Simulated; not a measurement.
# Single-point calculation, with input and output: MoS2 (part 1 of 2)

MoS2 (3 atoms in the cell), computed with DFT, HSE06, plane waves, PAW (unnamed code).

The structure was built on a prototype by a generator. The run did not end well. The geometry comes from this level: r2scan-rvv10. It belongs to a series of runs on one base structure; here: scf.n_extra_bands = 1.

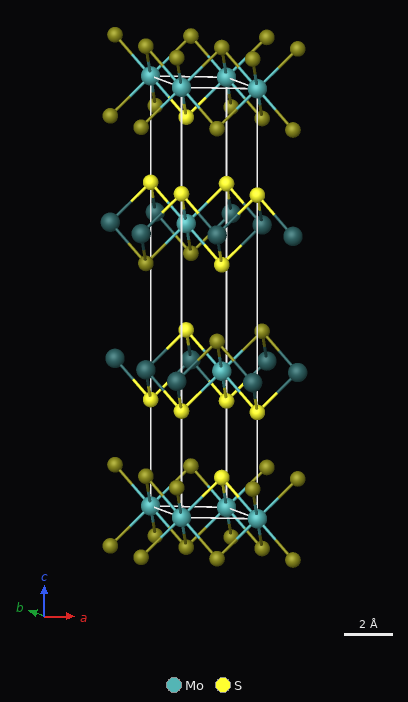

**Figure 1.** The input geometry (ball-and-stick view of the cell 3 times as large as that of the calculation, set on its symmetry axes, seen slightly off an axis; neighbours outside the cell are drawn fainter). Near neighbours in the crystal (not all of them lie inside the picture): Mo has 6 S at 2.42 Å; S has 3 Mo at 2.42 Å.

## Input
```yaml
crystal:
  lattice:
    - [1.5965300421, 0.9217570496, 6.0772315024]
    - [-1.5965300421, 0.9217570496, 6.0772315024]
    - [0.0, -1.8435140992, 6.0772315024]
  atoms:
    - { symbol: Mo, position: [0.0, 0.0, 0.0] }
    - { symbol: S, position: [0.2474267352, 0.2474267352, 0.2474267352] }
    - { symbol: S, position: [0.7525732648, 0.7525732648, 0.7525732648] }
kpoints:
  mp_grid: { grid: [4, 4, 4] }
hamiltonian:
  xc: hse06
scf:
  occupations: { method: fermi_dirac, width: 0.02 }
  n_extra_bands: 1
output:
  forces: true
  stress: true
  eigenvalues: true
```

Run as:
```bash
dft run input.yaml --threads 4 --pin off --max-ram 3686MiB --backend cpu --events-out ev --progress --plain --runs-dir out
```

## What the program printed
```
Warning: output.stress: scf.convergence.dr2_threshold = 1e-7 eV (the SCF's general default) is looser than the 3e-10 eV advised for a printed stress (1e-10 eV for each atom of the cell: 3). What an SCF threshold leaves in a stress goes as its square root, and in the free energy as the threshold itself, and one threshold admits the most on a small cell: of the crystals measured, under no hybrid functional and no lock of the moments, on runs that ended without the residual-converged pass, on stresses that held no estimate of that error, the worst erred by over 100 MPa in a component at 1e-7 eV an atom and by under 5 at 1e-10. Set scf.convergence.dr2_threshold to 3e-10 eV or tighter. The threshold is an SCF's pass mark: one that does not reach it within its budget of iterations ends unconverged, or closes short of it on a stop that the run arms, and scf.convergence.dr2_threshold's page says what that costs each kind of run
Warning: output.stress: scf.exx.energy_threshold = 1e-6 eV is looser than the 3e-8 eV advised for a stress under a hybrid functional (1e-8 eV for each atom of the cell: 3). Every SCF of the exchange loop can meet its threshold on dr2 while the loop round them stops early: no threshold on dr2 bounds what that leaves in the stress. Set scf.exx.energy_threshold to 3e-8 eV or tighter. The threshold is the loop's pass mark: a loop that does not reach it within its budget of cycles ends unconverged, and scf.exx.energy_threshold's page has the law
basis.fft_grid_basis auto: the FFT boxes are laid along the combinations [[1, 0, -1], [0, 1, -1], [0, 0, 1]] of the cell's own vectors, 3.193, 3.193 and 6.351 Å long. The dense box has 24×24×45 points. Along the cell's own vectors, as sized, it would have 45×45×45, 3.52 times as many. Of the 12 symmetry operations that the crystal satisfies within crystal.symmetry.tolerance (time reversal apart; of a slab, those that keep its plane) the dense box along the cell's own vectors carries 12, and the one as laid loses 8 of those. basis.fft_grid_basis: typed keeps the cell's own vectors: state it where this run's energies or levels are differenced outside the engine with another run's, or held beside a run that keeps those vectors.
scf.n_extra_bands = 1 over 13 filled bands (N_el = 26.0): the run solves 14 bands
Engine: dft, aarch64-unknown-linux-gnu
Pseudopotentials: kind: paw
Pseudopotential: Mo, paw, valence charge 14, recommended cutoff 420 eV (normal), Mo.paw
Pseudopotential: S, paw, valence charge 6, recommended cutoff 420 eV (normal), S.paw
Functional definition: HSE06
  parameter a = 0.25
  parameter omega = 0.11/bohr
  exchange = pbe_x - a*pbe_x_sr(omega) + a*exact_x_sr(omega)
  correlation = pbe_c
Crystal: 3 atoms, lattice volume = 53.660 Å³
Basis set: ecut = 420 eV, 1059 PW (Γ), FFT grids on a1−a3, a2−a3, a3, exchange–correlation on 48×48×90 points (8 copies of the dense FFT grid, shifted against one another)
Bands: 14, of which v1, the nominal top of the filled ones, is band 13 counted from 1 (12 counted from 0)
Symmetry: 12 space group operations
Space group: R-3m (ITA 166), of the structure as read, at distance tolerance 3.8e-5 Å
k-points: 13 of 64
Non-local potential: Mo, projectors of the file, l = 0: 3, l = 1: 2, l = 2: 2, l = 3: 1
Non-local potential: S, projectors of the file, l = 0: 2, l = 1: 2, l = 2: 2
PAW form: soft (Blöchl's): semilocal exchange-correlation on the pseudo side does not see the compensation charge
PAW frozen core: Mo, regenerated for the run's functional, and the local potential with it (the file was generated under x = pbe(κ = 0.804, μ = 0.2195149727645171), c = pbe(β = 0.06672455060314922))
PAW frozen core: S, regenerated for the run's functional, and the local potential with it (the file was generated under x = pbe(κ = 0.804, μ = 0.2195149727645171), c = pbe(β = 0.06672455060314922))
PAW one-centre angular grid: Mo, 590 points (default); XC on 64 Gauss nodes
PAW one-centre angular grid: S, 110 points (default); XC on 64 Gauss nodes
Initial density: superposition of atomic densities (neutral atoms: chi_scale 0, normalization atom), corrected by the library's trained network
Initial wavefunctions: pseudopotential atomic-orbital guess
Functional: x = pbe(κ = 0.804, μ = 0.2195149727645171), c = pbe(β = 0.06672455060314922), warm-up for x = pbe(κ = 0.804, μ = 0.2195149727645171) + 0.25 (exact − pbe) at short range (hse, ω = 0.20786987370883472 Å⁻¹), c = pbe(β = 0.06672455060314922); HSE06 as pw.x's `hse` composes it (authors' and Libxc's form: `xc: wpbeh`)
SCF iter   1: F=—  HF=-6761.810192 eV  |F-HF|=—  |Δ(HF+E_count)|=         —  Δρ=5.09e-3  dr2=1.06e-2  ethr=1.77e-3  ⟨swp⟩=4.9  Hψ=747  notcnv=0
preconditioner: auto → none  [insulator: Δε(μ)=0.124 eV  Ē_g=6.361 eV  σ=0.020 eV  W_gap=0.66  n_scr=16 (ndim 8)  ℏωp=21.5 eV  f_vac=0.009  D(μ)=4.29/eV (n_scr^D=42)]
SCF iter   2: F=—  HF=-6761.809175 eV  |F-HF|=—  |Δ(HF+E_count)|=   1.02e-3  Δρ=2.21e-3  dr2=3.13e-3  ethr=4.09e-5  ⟨swp⟩=4.4  Hψ=506  notcnv=0
SCF iter   3: F=—  HF=-6761.809983 eV  |F-HF|=—  |Δ(HF+E_count)|=   8.07e-4  Δρ=2.09e-3  dr2=6.62e-3  ethr=1.20e-5  ⟨swp⟩=4.2  Hψ=525  notcnv=0
iter 4 solved again at ethr=2.58e-7 eV; its pass at ethr=1.20e-5 eV (dr2=6.70e-5 eV) is discarded
SCF iter   4: F=—  HF=-6761.809246 eV  |F-HF|=—  |Δ(HF+E_count)|=   7.37e-4  Δρ=4.73e-4  dr2=7.65e-5  ethr=2.58e-7  ⟨swp⟩=4.2  Hψ=908  notcnv=0
SCF iter   5: F=—  HF=-6761.809288 eV  |F-HF|=—  |Δ(HF+E_count)|=   4.21e-5  Δρ=1.60e-4  dr2=5.20e-6  ethr=2.58e-7  ⟨swp⟩=3.2  Hψ=402  notcnv=0
SCF iter   6: F=—  HF=-6761.809299 eV  |F-HF|=—  |Δ(HF+E_count)|=   1.06e-5  Δρ=4.12e-5  dr2=1.52e-6  ethr=2.00e-8  ⟨swp⟩=4.2  Hψ=491  notcnv=0
SCF iter   7: F=—  HF=-6761.809299 eV  |F-HF|=—  |Δ(HF+E_count)|=   2.06e-7  Δρ=2.67e-5  dr2=9.79e-7  ethr=5.85e-9  ⟨swp⟩=4.2  Hψ=502  notcnv=0
SCF iter   8: F=—  HF=-6761.809299 eV  |F-HF|=—  |Δ(HF+E_count)|=   1.06e-7  Δρ=1.70e-5  dr2=3.89e-7  ethr=3.76e-9  ⟨swp⟩=2.0  Hψ=356  notcnv=0
SCF iter   9: F=—  HF=-6761.809299 eV  |F-HF|=—  |Δ(HF+E_count)|=   3.42e-8  Δρ=3.23e-6  dr2=8.70e-9  ethr=1.50e-9  ⟨swp⟩=3.4  Hψ=408  notcnv=0
SCF iter  10: F=-6761.809299 eV  HF=-6761.809299 eV  |F-HF|=2.27e-10  |Δ(HF+E_count)|=  2.00e-11  Δρ=5.79e-7  dr2=2.84e-10  ethr=3.34e-11  ⟨swp⟩=4.5  Hψ=478  notcnv=0
SCF 1 converged in 10 iterations: F = -6761.809299 eV  dr2 = 2.84e-10
  greatest PAW one-centre occupation: 0.998 electrons in one spin orbital (limit 2), on the Mo atom at site 0 (counted from 0), in its partial waves of l = 0
Initial density: handed on by an earlier stage of this run
Initial wavefunctions: those handed on with the density
Functional: x = pbe(κ = 0.804, μ = 0.2195149727645171) + 0.25 (exact − pbe) at short range (hse, ω = 0.20786987370883472 Å⁻¹), c = pbe(β = 0.06672455060314922); HSE06 as pw.x's `hse` composes it (authors' and Libxc's form: `xc: wpbeh`)
Exchange kernel: α = 0.2500, screened, ω = 0.2079 Å⁻¹, Wigner–Seitz truncation, v(0) = 1003.5153 eV·Å³, q-mesh 4×4×4, nearest image of the exchange supercell L = 12.77 Å, pair-density grid 20×20×45, without the augmentation charges, whose exchange is taken in its separable form by FFT convolution over the k-point mesh (the finest that the files' search goes to)
Frozen-core exchange: fock
iter 1 solved again at ethr=2.34e-4 eV; its pass at ethr=1.00e-1 eV (dr2=6.08e-2 eV) is discarded
SCF iter   1: F=—  HF=-6764.571216 eV  |F-HF|=—  |Δ(HF+E_count)|=         —  Δρ=1.01e-2  dr2=9.96e-2  ethr=2.34e-4  ⟨swp⟩=3.8  Hψ=817  notcnv=0
eigensolver tolerance schedule calibrated: the retry pair's looser diagonalisation under-reported the residual by θ = 0.38 (0.14/decade); ethr = c·dr2/N_el runs at the constant in force after the calibration composes with the one it found (an armed cap, an earlier calibration), c = 4.9e-2
preconditioner: auto → none  [insulator: Δε(μ)=0.129 eV  Ē_g=7.542 eV  σ=0.020 eV  W_gap=0.67  n_scr=16 (ndim 8)  ℏωp=21.5 eV  f_vac=0.011  D(μ)=4.27/eV (n_scr^D=42)]
SCF iter   2: F=—  HF=-6764.591097 eV  |F-HF|=—  |Δ(HF+E_count)|=   1.99e-2  Δρ=9.46e-3  dr2=1.72e-1  ethr=1.83e-4  ⟨swp⟩=4.2  Hψ=616  notcnv=0
SCF iter   3: F=—  HF=-6764.555461 eV  |F-HF|=—  |Δ(HF+E_count)|=   3.56e-2  Δρ=2.51e-3  dr2=3.08e-3  ethr=1.83e-4  ⟨swp⟩=4.0  Hψ=486  notcnv=0
SCF iter   4: F=—  HF=-6764.554926 eV  |F-HF|=—  |Δ(HF+E_count)|=   5.35e-4  Δρ=7.35e-4  dr2=2.60e-4  ethr=5.17e-6  ⟨swp⟩=4.2  Hψ=576  notcnv=0
SCF iter   5: F=—  HF=-6764.555117 eV  |F-HF|=—  |Δ(HF+E_count)|=   1.91e-4  Δρ=3.14e-4  dr2=6.58e-5  ethr=3.05e-7  ⟨swp⟩=4.5  Hψ=561  notcnv=0
SCF iter   6: F=—  HF=-6764.555278 eV  |F-HF|=—  |Δ(HF+E_count)|=   1.61e-4  Δρ=1.68e-4  dr2=2.95e-5  ethr=5.17e-8  ⟨swp⟩=5.2  Hψ=633  notcnv=0
SCF iter   7: F=—  HF=-6764.555343 eV  |F-HF|=—  |Δ(HF+E_count)|=   6.58e-5  Δρ=1.13e-4  dr2=1.33e-5  ethr=2.69e-8  ⟨swp⟩=4.8  Hψ=555  notcnv=0
SCF iter   8: F=-6764.555494 eV  HF=-6764.555494 eV  |F-HF|=7.93e-7  |Δ(HF+E_count)|=   1.51e-4  Δρ=5.46e-5  dr2=3.28e-6  ethr=1.00e-8  ⟨swp⟩=6.2  Hψ=704  notcnv=0
SCF 2 stopped early in 8 iterations: F = -6764.555494 eV  dr2 = 3.28e-6
[... from here on the iterations of each SCF are left out, up to the last one ...]
  Residual-converged pass: ⟨swp⟩=3.5  Hψ=525  notcnv=0  max |occ|·‖R‖ = 6.7e-6 eV (tolerance 6.7e-6 eV)  dr2=3.28e-6  dr2_onsite=5.50e-8  max |Δocc| = 2.5e-10
hybrid outer 1: dexx = +1.695e-2 eV, tail = 5.18e-5 eV
Exchange kernel: α = 0.2500, screened, ω = 0.2079 Å⁻¹, Wigner–Seitz truncation, v(0) = 1003.5153 eV·Å³, q-mesh 4×4×4, nearest image of the exchange supercell L = 12.77 Å, pair-density grid 20×20×45, without the augmentation charges, whose exchange is taken in its separable form by FFT convolution over the k-point mesh (the finest that the files' search goes to)
Frozen-core exchange: fock
preconditioner: auto → none  [insulator: Δε(μ)=0.119 eV  Ē_g=7.434 eV  σ=0.020 eV  W_gap=0.69  n_scr=16 (ndim 8)  ℏωp=21.5 eV  f_vac=0.013  D(μ)=4.87/eV (n_scr^D=48)]
SCF 3 stopped early in 9 iterations: F = -6764.555696 eV  dr2 = 1.70e-7
  Residual-converged pass: ⟨swp⟩=1.9  Hψ=233  notcnv=0  max |occ|·‖R‖ = 6.6e-6 eV (tolerance 6.7e-6 eV)  dr2=1.70e-7  dr2_onsite=6.56e-10  max |Δocc| = 2.5e-11
hybrid outer 2: dexx = +2.848e-3 eV, tail = 4.78e-5 eV, Δε = 5.55e-3 eV (about 2.70e-3 eV left of the loop's levels), ΔF = 3.07e-3 eV/Å (tail 8.66e-3)
Exchange kernel: α = 0.2500, screened, ω = 0.2079 Å⁻¹, Wigner–Seitz truncation, v(0) = 1003.5153 eV·Å³, q-mesh 4×4×4, nearest image of the exchange supercell L = 12.77 Å, pair-density grid 20×20×45, without the augmentation charges, whose exchange is taken in its separable form by FFT convolution over the k-point mesh (the finest that the files' search goes to)
Frozen-core exchange: fock
preconditioner: auto → none  [insulator: Δε(μ)=0.121 eV  Ē_g=7.434 eV  σ=0.020 eV  W_gap=0.71  n_scr=16 (ndim 8)  ℏωp=21.5 eV  f_vac=0.013  D(μ)=4.89/eV (n_scr^D=48)]
SCF 4 converged in 11 iterations: F = -6764.555614 eV  dr2 = 6.27e-11
  Residual-converged pass: ⟨swp⟩=3.0  Hψ=420  notcnv=0  max |occ|·‖R‖ = 2.6e-7 eV (tolerance 2.7e-7 eV)  dr2=6.26e-11  dr2_onsite=5.70e-13  max |Δocc| = 2.9e-13
hybrid outer 3: dexx = +3.392e-4 eV, tail = inf eV, Δε = 6.03e-3 eV (no sum), ΔF = 6.58e-4 eV/Å (tail inf)
Exchange kernel: α = 0.2500, screened, ω = 0.2079 Å⁻¹, Wigner–Seitz truncation, v(0) = 1003.5153 eV·Å³, q-mesh 4×4×4, nearest image of the exchange supercell L = 12.77 Å, pair-density grid 20×20×45, without the augmentation charges, whose exchange is taken in its separable form by FFT convolution over the k-point mesh (the finest that the files' search goes to)
Frozen-core exchange: fock
SCF 5 stopped early in 13 iterations: F = -6764.555738 eV  dr2 = 2.17e-6
  Residual-converged pass: ⟨swp⟩=1.1  Hψ=183  notcnv=0  max |occ|·‖R‖ = 6.5e-6 eV (tolerance 6.7e-6 eV)  dr2=2.17e-6  dr2_onsite=6.89e-9  max |Δocc| = 6.7e-13
hybrid outer 4: dexx = +3.256e-3 eV, tail = inf eV, Δε = 2.38e-2 eV (about 3.92e-2 eV left of the loop's levels), ΔF = 4.11e-3 eV/Å (tail inf)
Exchange kernel: α = 0.2500, screened, ω = 0.2079 Å⁻¹, Wigner–Seitz truncation, v(0) = 1003.5153 eV·Å³, q-mesh 4×4×4, nearest image of the exchange supercell L = 12.77 Å, pair-density grid 20×20×45, without the augmentation charges, whose exchange is taken in its separable form by FFT convolution over the k-point mesh (the finest that the files' search goes to)
Frozen-core exchange: fock
preconditioner: auto → none  [insulator: Δε(μ)=0.123 eV  Ē_g=7.433 eV  σ=0.020 eV  W_gap=0.72  n_scr=16 (ndim 8)  ℏωp=21.5 eV  f_vac=0.013  D(μ)=4.91/eV (n_scr^D=48)]
SCF 6 stopped early in 12 iterations: F = -6764.555695 eV  dr2 = 1.37e-7
  Residual-converged pass: ⟨swp⟩=2.0  Hψ=213  notcnv=0  max |occ|·‖R‖ = 6.6e-6 eV (tolerance 6.7e-6 eV)  dr2=1.37e-7  dr2_onsite=2.58e-9  max |Δocc| = 2.1e-12
hybrid outer 5: dexx = +5.573e-3 eV, tail = inf eV, Δε = 2.07e-2 eV (about 1.26e-2 eV left of the loop's levels), ΔF = 5.35e-3 eV/Å (tail inf)
Exchange kernel: α = 0.2500, screened, ω = 0.2079 Å⁻¹, Wigner–Seitz truncation, v(0) = 1003.5153 eV·Å³, q-mesh 4×4×4, nearest image of the exchange supercell L = 12.77 Å, pair-density grid 20×20×45, without the augmentation charges, whose exchange is taken in its separable form by FFT convolution over the k-point mesh (the finest that the files' search goes to)
Frozen-core exchange: fock
preconditioner: auto → none  [insulator: Δε(μ)=0.121 eV  Ē_g=7.434 eV  σ=0.020 eV  W_gap=0.70  n_scr=16 (ndim 8)  ℏωp=21.5 eV  f_vac=0.013  D(μ)=4.88/eV (n_scr^D=48)]
SCF 7 converged in 12 iterations: F = -6764.555616 eV  dr2 = 5.70e-11
  Residual-converged pass: ⟨swp⟩=3.0  Hψ=422  notcnv=0  max |occ|·‖R‖ = 2.5e-7 eV (tolerance 2.7e-7 eV)  dr2=5.65e-11  dr2_onsite=9.40e-15  max |Δocc| = 7.3e-14
hybrid outer 6: dexx = +7.441e-4 eV, tail = inf eV, Δε = 3.04e-3 eV (no sum), ΔF = 1.03e-3 eV/Å (tail inf)
Exchange kernel: α = 0.2500, screened, ω = 0.2079 Å⁻¹, Wigner–Seitz truncation, v(0) = 1003.5153 eV·Å³, q-mesh 4×4×4, nearest image of the exchange supercell L = 12.77 Å, pair-density grid 20×20×45, without the augmentation charges, whose exchange is taken in its separable form by FFT convolution over the k-point mesh (the finest that the files' search goes to)
Frozen-core exchange: fock
preconditioner: auto → none  [insulator: Δε(μ)=0.121 eV  Ē_g=7.434 eV  σ=0.020 eV  W_gap=0.70  n_scr=16 (ndim 8)  ℏωp=21.5 eV  f_vac=0.013  D(μ)=4.89/eV (n_scr^D=48)]
SCF 8 converged in 15 iterations: F = -6764.555609 eV  dr2 = 1.45e-11
  Residual-converged pass: ⟨swp⟩=3.1  Hψ=454  notcnv=0  max |occ|·‖R‖ = 1.2e-7 eV (tolerance 1.3e-7 eV)  dr2=1.50e-11  dr2_onsite=9.66e-15  max |Δocc| = 3.7e-14
hybrid outer 7: dexx = +2.107e-4 eV, tail = inf eV, Δε = 2.52e-4 eV (no sum), ΔF = 1.54e-4 eV/Å (tail inf)
Exchange kernel: α = 0.2500, screened, ω = 0.2079 Å⁻¹, Wigner–Seitz truncation, v(0) = 1003.5153 eV·Å³, q-mesh 4×4×4, nearest image of the exchange supercell L = 12.77 Å, pair-density grid 20×20×45, without the augmentation charges, whose exchange is taken in its separable form by FFT convolution over the k-point mesh (the finest that the files' search goes to)
Frozen-core exchange: fock
SCF 9 stopped early in 10 iterations: F = -6764.556370 eV  dr2 = 1.70e-5
  Residual-converged pass: ⟨swp⟩=1.2  Hψ=184  notcnv=0  max |occ|·‖R‖ = 5.8e-6 eV (tolerance 6.7e-6 eV)  dr2=1.70e-5  dr2_onsite=1.59e-10  max |Δocc| = 1.8e-13
```

Cost: the unnamed-code run behind this (3 atoms in its input) was stopped at its time limit after 2.5 min of wall time on 4 threads of Arm Neoverse V2. The host was shared, and the unnamed code was a development build.
